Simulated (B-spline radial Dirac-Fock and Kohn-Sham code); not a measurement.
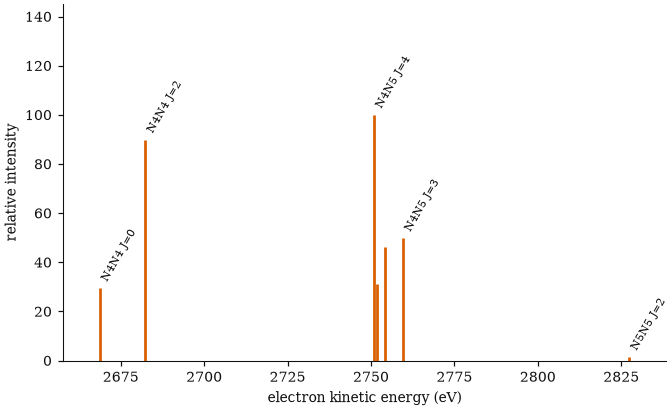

Figure. The Auger multiplet of an M4 hole with both final holes in N45, lines labelled by the leading pair of holes and J, as sticks. Kinetic energies count from the vacuum level; very weak lines are left out. Lines are named by their largest jj component, which in light atoms can differ from the customary names. Species: the nobelium atom ([Rn] 5f13 7s2 7p1), which is not the ground configuration. The calculation used Dirac–Fock ΔSCF energies in intermediate coupling of the two holes, Coulomb rates, valence shells as spectators (a B-spline radial atomic code).

The strongest line is M4-N4N5 J=4 at 2.7509 keV (29 % of the multiplet), followed by M4-N4N4 J=2 at 2.6824 keV (26 %), M4-N4N5 J=3 at 2.7596 keV (14 %), M4-N4N5 J=2 at 2.7541 keV (13 %). The lines shown span 2.669 keV to 2.827 keV.
